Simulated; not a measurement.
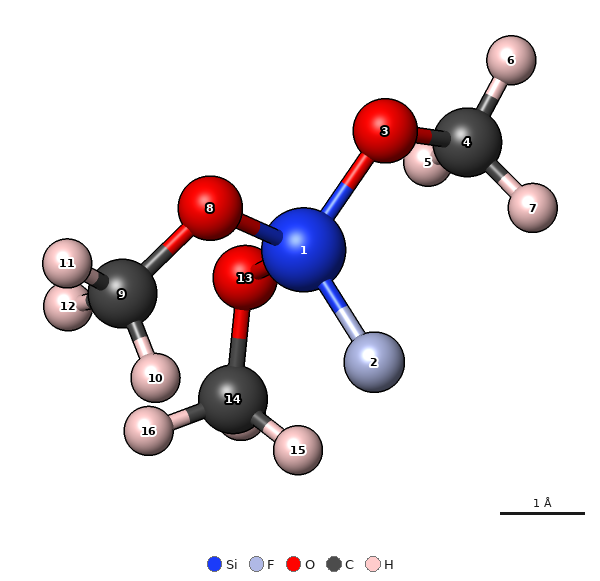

The input geometry (ball-and-stick view, seen at a tilt; atoms are numbered from 1 in the order of the input). Bond lengths as drawn: C–H 1.11 to 1.12 Å, C–O 1.47 Å, F–Si 1.65 Å and O–Si 1.72 to 1.74 Å.

## Molecular dynamics of C3H9FO3Si (part 1 of 3)

The run: molecular dynamics of C3H9FO3Si. Method and program: RKS PBE-D4/STO-3G.

It belongs to a series of runs on one base structure; here: dynamics from the start. Figures and captions count atoms from 1; the log counts them from 0 in places.

## Input file
```yaml
crystal:
  periodic: [false, false, false]
  atoms:
    - { symbol: Si, position_ang: [0.004905, -0.10269, -0.357069] }
    - { symbol: F, position_ang: [-0.072195, -0.162444, 1.2905] }
    - { symbol: O, position_ang: [1.605796, 0.090897, -0.961557] }
    - { symbol: C, position_ang: [2.405736, -1.112035, -0.67231] }
    - { symbol: H, position_ang: [1.950858, -2.057134, -1.063602] }
    - { symbol: H, position_ang: [3.390378, -0.975544, -1.174718] }
    - { symbol: H, position_ang: [2.605498, -1.261153, 0.42039] }
    - { symbol: O, position_ang: [-0.71578, 1.347384, -0.956953] }
    - { symbol: C, position_ang: [-2.160651, 1.359458, -0.677164] }
    - { symbol: H, position_ang: [-2.412081, 1.295604, 0.413253] }
    - { symbol: H, position_ang: [-2.556487, 2.331065, -1.051621] }
    - { symbol: H, position_ang: [-2.725648, 0.545336, -1.199732] }
    - { symbol: O, position_ang: [-0.660406, -1.582744, -0.976114] }
    - { symbol: C, position_ang: [-1.574777, -2.197895, 0.001053] }
    - { symbol: H, position_ang: [-1.304298, -1.972932, 1.064094] }
    - { symbol: H, position_ang: [-2.63699, -1.874454, -0.150851] }
    - { symbol: H, position_ang: [-1.540056, -3.303319, -0.141199] }
basis:
  gaussian: { orbitals: STO-3G }
hamiltonian:
  xc: pbe
  dispersion: d4
md:
  timestep: 0.25
  n_steps: 166
  ensemble: nve
  temperature: 3000.0
  initial_velocities: maxwell_boltzmann
  seed: 148759
```

Hardware: 1 thread of Intel Xeon (Granite Rapids), 32 GiB of memory available, shared host.

Command:
```bash
dft run input.yaml --threads 1 --pin off --max-ram 2048MiB --backend cpu --events-out ev --progress --plain --runs-dir out
```

## Log
```
Engine: dft, x86_64-unknown-linux-gnu
Functional definition: PBE
  parameter kappa = 0.804
  parameter beta = 0.06672455060314922
  exchange = pbe_x(kappa = kappa, mu = beta*pi^2/3)
  correlation = pbe_c(beta = beta)
800 factors; integrals over basis functions are off by at most 1.5e-5 eV
mean field evaluation 1: about -19718.8580 eV, gradient 3.5e1 eV
mean field evaluation 2: about -19713.1192 eV, gradient 5.8e1 eV
mean field evaluation 4: about -19722.9432 eV, gradient 2.8e0 eV
mean field evaluation 8: about -19722.7976 eV, gradient 5.8e-2 eV
mean field evaluation 16: about -19722.7976 eV, gradient 6.6e-6 eV
mean field -19722.79760309 eV, -724.7994433212 hartree, gradient 7.2e-6 eV, S^2 0.000000; 0 other end points of the search recorded, 0 dependent functions left out
the calculation of the forces begins
reference -19722.79763253 eV, -724.7994444030 hartree; 37, 37 occupied and 16, 16 virtual orbitals, 800 factors
md step     0: t =     0.00 fs  T =  3000.0 K  F+E_penalty+E_count = -19723.18145625 eV  E_kin = 5.816700 eV  conserved = -19717.36475630 eV  (26 SCF iters)
these checks for a lower state are left out or cut short: starts, cluster_reference, orbital_swaps, neighbouring_geometries, increment
800 factors; integrals over basis functions are off by at most 1.4e-5 eV
mean field -19722.73419948 eV, -724.7971132815 hartree, gradient 1.6e-5 eV, S^2 0.000000; 0 other end points of the search recorded, 0 dependent functions left out
the calculation of the forces begins
reference -19722.73422893 eV, -724.7971143637 hartree; 37, 37 occupied and 16, 16 virtual orbitals, 800 factors
md step     1: t =     0.25 fs  T =  2967.2 K  F+E_penalty+E_count = -19723.11806242 eV  E_kin = 5.753090 eV  conserved = -19717.36497209 eV  (28 SCF iters, 3 dispersion substeps)
[... from here on the SCF iterations and repeated set-up lines of each step are left out, up to the last step ...]
md step     2: t =     0.50 fs  T =  2869.8 K  F+E_penalty+E_count = -19722.92864080 eV  E_kin = 5.564207 eV  conserved = -19717.36443346 eV  (28 SCF iters, 3 dispersion substeps)
md step     3: t =     0.75 fs  T =  2713.7 K  F+E_penalty+E_count = -19722.62454141 eV  E_kin = 5.261579 eV  conserved = -19717.36296281 eV  (28 SCF iters, 3 dispersion substeps)
md step     4: t =     1.00 fs  T =  2512.4 K  F+E_penalty+E_count = -19722.23178322 eV  E_kin = 4.871300 eV  conserved = -19717.36048353 eV  (28 SCF iters, 3 dispersion substeps)
md step     5: t =     1.25 fs  T =  2287.1 K  F+E_penalty+E_count = -19721.79165243 eV  E_kin = 4.434465 eV  conserved = -19717.35718707 eV  (28 SCF iters, 3 dispersion substeps)
md step     6: t =     1.50 fs  T =  2064.9 K  F+E_penalty+E_count = -19721.35718857 eV  E_kin = 4.003538 eV  conserved = -19717.35365053 eV  (28 SCF iters, 3 dispersion substeps)
md step     7: t =     1.75 fs  T =  1873.9 K  F+E_penalty+E_count = -19720.98406993 eV  E_kin = 3.633318 eV  conserved = -19717.35075207 eV  (28 SCF iters, 3 dispersion substeps)
md step     8: t =     2.00 fs  T =  1737.1 K  F+E_penalty+E_count = -19720.71737987 eV  E_kin = 3.368062 eV  conserved = -19717.34931772 eV  (28 SCF iters, 3 dispersion substeps)
md step     9: t =     2.25 fs  T =  1665.8 K  F+E_penalty+E_count = -19720.57942168 eV  E_kin = 3.229741 eV  conserved = -19717.34968053 eV  (28 SCF iters, 3 dispersion substeps)
md step    10: t =     2.50 fs  T =  1657.3 K  F+E_penalty+E_count = -19720.56477375 eV  E_kin = 3.213270 eV  conserved = -19717.35150373 eV  (28 SCF iters, 3 dispersion substeps)
md step    11: t =     2.75 fs  T =  1697.4 K  F+E_penalty+E_count = -19720.64511401 eV  E_kin = 3.291109 eV  conserved = -19717.35400514 eV  (28 SCF iters, 3 dispersion substeps)
md step    12: t =     3.00 fs  T =  1766.1 K  F+E_penalty+E_count = -19720.78068377 eV  E_kin = 3.424296 eV  conserved = -19717.35638739 eV  (28 SCF iters, 3 dispersion substeps)
md step    13: t =     3.25 fs  T =  1843.4 K  F+E_penalty+E_count = -19720.93231092 eV  E_kin = 3.574164 eV  conserved = -19717.35814660 eV  (28 SCF iters, 3 dispersion substeps)
md step    14: t =     3.50 fs  T =  1913.6 K  F+E_penalty+E_count = -19721.06941123 eV  E_kin = 3.710279 eV  conserved = -19717.35913215 eV  (28 SCF iters, 3 dispersion substeps)
md step    15: t =     3.75 fs  T =  1966.8 K  F+E_penalty+E_count = -19721.17284166 eV  E_kin = 3.813404 eV  conserved = -19717.35943787 eV  (28 SCF iters, 3 dispersion substeps)
md step    16: t =     4.00 fs  T =  1998.4 K  F+E_penalty+E_count = -19721.23398649 eV  E_kin = 3.874726 eV  conserved = -19717.35926095 eV  (28 SCF iters, 3 dispersion substeps)
md step    17: t =     4.25 fs  T =  2008.0 K  F+E_penalty+E_count = -19721.25207571 eV  E_kin = 3.893266 eV  conserved = -19717.35880936 eV  (28 SCF iters, 3 dispersion substeps)
md step    18: t =     4.50 fs  T =  1997.5 K  F+E_penalty+E_count = -19721.23118023 eV  E_kin = 3.872928 eV  conserved = -19717.35825181 eV  (27 SCF iters, 3 dispersion substeps)
md step    19: t =     4.75 fs  T =  1970.2 K  F+E_penalty+E_count = -19721.17766041 eV  E_kin = 3.819955 eV  conserved = -19717.35770587 eV  (29 SCF iters, 3 dispersion substeps)
md step    20: t =     5.00 fs  T =  1929.5 K  F+E_penalty+E_count = -19721.09832174 eV  E_kin = 3.741076 eV  conserved = -19717.35724554 eV  (28 SCF iters, 3 dispersion substeps)
md step    21: t =     5.25 fs  T =  1878.6 K  F+E_penalty+E_count = -19720.99924503 eV  E_kin = 3.642340 eV  conserved = -19717.35690489 eV  (29 SCF iters, 3 dispersion substeps)
md step    22: t =     5.50 fs  T =  1819.8 K  F+E_penalty+E_count = -19720.88518831 eV  E_kin = 3.528500 eV  conserved = -19717.35668811 eV  (29 SCF iters, 3 dispersion substeps)
md step    23: t =     5.75 fs  T =  1755.0 K  F+E_penalty+E_count = -19720.75941277 eV  E_kin = 3.402835 eV  conserved = -19717.35657817 eV  (30 SCF iters, 3 dispersion substeps)
md step    24: t =     6.00 fs  T =  1685.1 K  F+E_penalty+E_count = -19720.62383876 eV  E_kin = 3.267300 eV  conserved = -19717.35653881 eV  (29 SCF iters, 3 dispersion substeps)
md step    25: t =     6.25 fs  T =  1610.7 K  F+E_penalty+E_count = -19720.47956430 eV  E_kin = 3.123047 eV  conserved = -19717.35651702 eV  (30 SCF iters, 3 dispersion substeps)
md step    26: t =     6.50 fs  T =  1532.5 K  F+E_penalty+E_count = -19720.32773232 eV  E_kin = 2.971280 eV  conserved = -19717.35645261 eV  (29 SCF iters, 3 dispersion substeps)
md step    27: t =     6.75 fs  T =  1451.5 K  F+E_penalty+E_count = -19720.17051949 eV  E_kin = 2.814241 eV  conserved = -19717.35627865 eV  (31 SCF iters, 3 dispersion substeps)
md step    28: t =     7.00 fs  T =  1369.9 K  F+E_penalty+E_count = -19720.01210980 eV  E_kin = 2.656181 eV  conserved = -19717.35592879 eV  (30 SCF iters, 3 dispersion substeps)
md step    29: t =     7.25 fs  T =  1291.6 K  F+E_penalty+E_count = -19719.85960336 eV  E_kin = 2.504253 eV  conserved = -19717.35535022 eV  (31 SCF iters, 3 dispersion substeps)
md step    30: t =     7.50 fs  T =  1221.9 K  F+E_penalty+E_count = -19719.72368432 eV  E_kin = 2.369157 eV  conserved = -19717.35452743 eV  (30 SCF iters, 3 dispersion substeps)
md step    31: t =     7.75 fs  T =  1168.3 K  F+E_penalty+E_count = -19719.61868199 eV  E_kin = 2.265168 eV  conserved = -19717.35351408 eV  (31 SCF iters, 3 dispersion substeps)
md step    32: t =     8.00 fs  T =  1139.3 K  F+E_penalty+E_count = -19719.56154591 eV  E_kin = 2.209080 eV  conserved = -19717.35246630 eV  (30 SCF iters, 3 dispersion substeps)
md step    33: t =     8.25 fs  T =  1143.8 K  F+E_penalty+E_count = -19719.56931062 eV  E_kin = 2.217668 eV  conserved = -19717.35164222 eV  (32 SCF iters, 3 dispersion substeps)
md step    34: t =     8.50 fs  T =  1188.2 K  F+E_penalty+E_count = -19719.65511070 eV  E_kin = 2.303768 eV  conserved = -19717.35134300 eV  (32 SCF iters, 3 dispersion substeps)
md step    35: t =     8.75 fs  T =  1274.9 K  F+E_penalty+E_count = -19719.82367131 eV  E_kin = 2.471875 eV  conserved = -19717.35179584 eV  (32 SCF iters, 3 dispersion substeps)
md step    36: t =     9.00 fs  T =  1400.3 K  F+E_penalty+E_count = -19720.06799775 eV  E_kin = 2.714958 eV  conserved = -19717.35303986 eV  (28 SCF iters, 3 dispersion substeps)
md step    37: t =     9.25 fs  T =  1554.5 K  F+E_penalty+E_count = -19720.36889920 eV  E_kin = 3.014011 eV  conserved = -19717.35488824 eV  (30 SCF iters, 3 dispersion substeps)
md step    38: t =     9.50 fs  T =  1723.0 K  F+E_penalty+E_count = -19720.69777688 eV  E_kin = 3.340773 eV  conserved = -19717.35700377 eV  (31 SCF iters, 3 dispersion substeps)
md step    39: t =     9.75 fs  T =  1889.0 K  F+E_penalty+E_count = -19721.02162898 eV  E_kin = 3.662596 eV  conserved = -19717.35903342 eV  (31 SCF iters, 3 dispersion substeps)
md step    40: t =    10.00 fs  T =  2036.1 K  F+E_penalty+E_count = -19721.30846661 eV  E_kin = 3.947745 eV  conserved = -19717.36072148 eV  (31 SCF iters, 3 dispersion substeps)
md step    41: t =    10.25 fs  T =  2150.4 K  F+E_penalty+E_count = -19721.53145291 eV  E_kin = 4.169501 eV  conserved = -19717.36195179 eV  (31 SCF iters, 3 dispersion substeps)
md step    42: t =    10.50 fs  T =  2222.0 K  F+E_penalty+E_count = -19721.67100240 eV  E_kin = 4.308282 eV  conserved = -19717.36272015 eV  (31 SCF iters, 3 dispersion substeps)
md step    43: t =    10.75 fs  T =  2244.6 K  F+E_penalty+E_count = -19721.71517309 eV  E_kin = 4.352104 eV  conserved = -19717.36306865 eV  (31 SCF iters, 3 dispersion substeps)
md step    44: t =    11.00 fs  T =  2215.8 K  F+E_penalty+E_count = -19721.65926149 eV  E_kin = 4.296233 eV  conserved = -19717.36302832 eV  (31 SCF iters, 3 dispersion substeps)
md step    45: t =    11.25 fs  T =  2136.7 K  F+E_penalty+E_count = -19721.50549472 eV  E_kin = 4.142923 eV  conserved = -19717.36257220 eV  (30 SCF iters, 3 dispersion substeps)
md step    46: t =    11.50 fs  T =  2012.4 K  F+E_penalty+E_count = -19721.26346515 eV  E_kin = 3.901861 eV  conserved = -19717.36160449 eV  (30 SCF iters, 3 dispersion substeps)
md step    47: t =    11.75 fs  T =  1852.3 K  F+E_penalty+E_count = -19720.95144419 eV  E_kin = 3.591449 eV  conserved = -19717.35999477 eV  (31 SCF iters, 3 dispersion substeps)
md step    48: t =    12.00 fs  T =  1671.2 K  F+E_penalty+E_count = -19720.59797658 eV  E_kin = 3.240293 eV  conserved = -19717.35768401 eV  (31 SCF iters, 3 dispersion substeps)
md step    49: t =    12.25 fs  T =  1489.2 K  F+E_penalty+E_count = -19720.24217061 eV  E_kin = 2.887327 eV  conserved = -19717.35484386 eV  (31 SCF iters, 3 dispersion substeps)
md step    50: t =    12.50 fs  T =  1329.8 K  F+E_penalty+E_count = -19719.93042556 eV  E_kin = 2.578429 eV  conserved = -19717.35199698 eV  (32 SCF iters, 3 dispersion substeps)
md step    51: t =    12.75 fs  T =  1216.2 K  F+E_penalty+E_count = -19719.70806479 eV  E_kin = 2.358123 eV  conserved = -19717.34994219 eV  (32 SCF iters, 3 dispersion substeps)
md step    52: t =    13.00 fs  T =  1164.5 K  F+E_penalty+E_count = -19719.60724024 eV  E_kin = 2.257834 eV  conserved = -19717.34940668 eV  (32 SCF iters, 3 dispersion substeps)
md step    53: t =    13.25 fs  T =  1178.8 K  F+E_penalty+E_count = -19719.63622932 eV  E_kin = 2.285623 eV  conserved = -19717.35060648 eV  (31 SCF iters, 3 dispersion substeps)
md step    54: t =    13.50 fs  T =  1249.8 K  F+E_penalty+E_count = -19719.77631605 eV  E_kin = 2.423238 eV  conserved = -19717.35307825 eV  (32 SCF iters, 3 dispersion substeps)
md step    55: t =    13.75 fs  T =  1357.8 K  F+E_penalty+E_count = -19719.98859398 eV  E_kin = 2.632651 eV  conserved = -19717.35594325 eV  (28 SCF iters, 3 dispersion substeps)
md step    56: t =    14.00 fs  T =  1479.5 K  F+E_penalty+E_count = -19720.22697902 eV  E_kin = 2.868601 eV  conserved = -19717.35837836 eV  (31 SCF iters, 3 dispersion substeps)
md step    57: t =    14.25 fs  T =  1594.1 K  F+E_penalty+E_count = -19720.45072848 eV  E_kin = 3.090795 eV  conserved = -19717.35993396 eV  (30 SCF iters, 3 dispersion substeps)
md step    58: t =    14.50 fs  T =  1687.1 K  F+E_penalty+E_count = -19720.63172597 eV  E_kin = 3.271160 eV  conserved = -19717.36056619 eV  (30 SCF iters, 3 dispersion substeps)
md step    59: t =    14.75 fs  T =  1751.2 K  F+E_penalty+E_count = -19720.75581160 eV  E_kin = 3.395332 eV  conserved = -19717.36047989 eV  (30 SCF iters, 3 dispersion substeps)
md step    60: t =    15.00 fs  T =  1784.6 K  F+E_penalty+E_count = -19720.82020946 eV  E_kin = 3.460253 eV  conserved = -19717.35995603 eV  (30 SCF iters, 3 dispersion substeps)
md step    61: t =    15.25 fs  T =  1789.8 K  F+E_penalty+E_count = -19720.82957162 eV  E_kin = 3.470333 eV  conserved = -19717.35923907 eV  (30 SCF iters, 3 dispersion substeps)
md step    62: t =    15.50 fs  T =  1771.0 K  F+E_penalty+E_count = -19720.79233083 eV  E_kin = 3.433831 eV  conserved = -19717.35849947 eV  (30 SCF iters, 3 dispersion substeps)
md step    63: t =    15.75 fs  T =  1733.1 K  F+E_penalty+E_count = -19720.71806966 eV  E_kin = 3.360238 eV  conserved = -19717.35783118 eV  (31 SCF iters, 3 dispersion substeps)
md step    64: t =    16.00 fs  T =  1680.7 K  F+E_penalty+E_count = -19720.61599748 eV  E_kin = 3.258729 eV  conserved = -19717.35726896 eV  (31 SCF iters, 3 dispersion substeps)
md step    65: t =    16.25 fs  T =  1618.2 K  F+E_penalty+E_count = -19720.49429203 eV  E_kin = 3.137483 eV  conserved = -19717.35680929 eV  (30 SCF iters, 3 dispersion substeps)
md step    66: t =    16.50 fs  T =  1549.1 K  F+E_penalty+E_count = -19720.35999319 eV  E_kin = 3.003562 eV  conserved = -19717.35643119 eV  (32 SCF iters, 3 dispersion substeps)
md step    67: t =    16.75 fs  T =  1476.6 K  F+E_penalty+E_count = -19720.21916786 eV  E_kin = 2.863059 eV  conserved = -19717.35610889 eV  (31 SCF iters, 3 dispersion substeps)
md step    68: t =    17.00 fs  T =  1403.6 K  F+E_penalty+E_count = -19720.07720283 eV  E_kin = 2.721383 eV  conserved = -19717.35581991 eV  (32 SCF iters, 3 dispersion substeps)
md step    69: t =    17.25 fs  T =  1332.5 K  F+E_penalty+E_count = -19719.93916327 eV  E_kin = 2.583609 eV  conserved = -19717.35555454 eV  (32 SCF iters, 3 dispersion substeps)
md step    70: t =    17.50 fs  T =  1266.0 K  F+E_penalty+E_count = -19719.81000693 eV  E_kin = 2.454690 eV  conserved = -19717.35531654 eV  (32 SCF iters, 3 dispersion substeps)
md step    71: t =    17.75 fs  T =  1206.6 K  F+E_penalty+E_count = -19719.69452610 eV  E_kin = 2.339420 eV  conserved = -19717.35510636 eV  (32 SCF iters, 3 dispersion substeps)
md step    72: t =    18.00 fs  T =  1156.5 K  F+E_penalty+E_count = -19719.59725818 eV  E_kin = 2.242347 eV  conserved = -19717.35491161 eV  (32 SCF iters, 3 dispersion substeps)
md step    73: t =    18.25 fs  T =  1118.1 K  F+E_penalty+E_count = -19719.52261097 eV  E_kin = 2.167905 eV  conserved = -19717.35470640 eV  (32 SCF iters, 3 dispersion substeps)
md step    74: t =    18.50 fs  T =  1093.8 K  F+E_penalty+E_count = -19719.47523867 eV  E_kin = 2.120791 eV  conserved = -19717.35444767 eV  (28 SCF iters, 3 dispersion substeps)
md step    75: t =    18.75 fs  T =  1086.4 K  F+E_penalty+E_count = -19719.46055292 eV  E_kin = 2.106442 eV  conserved = -19717.35411107 eV  (32 SCF iters, 3 dispersion substeps)
md step    76: t =    19.00 fs  T =  1099.2 K  F+E_penalty+E_count = -19719.48493019 eV  E_kin = 2.131199 eV  conserved = -19717.35373069 eV  (32 SCF iters, 3 dispersion substeps)
md step    77: t =    19.25 fs  T =  1135.5 K  F+E_penalty+E_count = -19719.55504312 eV  E_kin = 2.201614 eV  conserved = -19717.35342938 eV  (31 SCF iters, 3 dispersion substeps)
md step    78: t =    19.50 fs  T =  1197.9 K  F+E_penalty+E_count = -19719.67592471 eV  E_kin = 2.322526 eV  conserved = -19717.35339890 eV  (32 SCF iters, 3 dispersion substeps)
md step    79: t =    19.75 fs  T =  1286.4 K  F+E_penalty+E_count = -19719.84807830 eV  E_kin = 2.494251 eV  conserved = -19717.35382710 eV  (32 SCF iters, 3 dispersion substeps)
md step    80: t =    20.00 fs  T =  1397.7 K  F+E_penalty+E_count = -19720.06477934 eV  E_kin = 2.709987 eV  conserved = -19717.35479203 eV  (32 SCF iters, 3 dispersion substeps)
md step    81: t =    20.25 fs  T =  1524.0 K  F+E_penalty+E_count = -19720.31106688 eV  E_kin = 2.954862 eV  conserved = -19717.35620464 eV  (32 SCF iters, 3 dispersion substeps)
md step    82: t =    20.50 fs  T =  1654.2 K  F+E_penalty+E_count = -19720.56518097 eV  E_kin = 3.207351 eV  conserved = -19717.35783003 eV  (31 SCF iters, 3 dispersion substeps)
md step    83: t =    20.75 fs  T =  1775.6 K  F+E_penalty+E_count = -19720.80202019 eV  E_kin = 3.442632 eV  conserved = -19717.35938775 eV  (32 SCF iters, 3 dispersion substeps)
md step    84: t =    21.00 fs  T =  1875.7 K  F+E_penalty+E_count = -19720.99739580 eV  E_kin = 3.636753 eV  conserved = -19717.36064269 eV  (31 SCF iters, 3 dispersion substeps)
md step    85: t =    21.25 fs  T =  1944.6 K  F+E_penalty+E_count = -19721.13176244 eV  E_kin = 3.770301 eV  conserved = -19717.36146096 eV  (31 SCF iters, 3 dispersion substeps)
md step    86: t =    21.50 fs  T =  1975.7 K  F+E_penalty+E_count = -19721.19249159 eV  E_kin = 3.830680 eV  conserved = -19717.36181192 eV  (31 SCF iters, 3 dispersion substeps)
md step    87: t =    21.75 fs  T =  1966.5 K  F+E_penalty+E_count = -19721.17456523 eV  E_kin = 3.812835 eV  conserved = -19717.36172993 eV  (31 SCF iters, 3 dispersion substeps)
```

Time and hardware: the PBE-D4/STO-3G dynamics run behind this (17 atoms in its input) needed 8.8 min on one thread of Intel Xeon 6975P-C (Granite Rapids). The machine was shared, so the time is rough. The program was a development build.
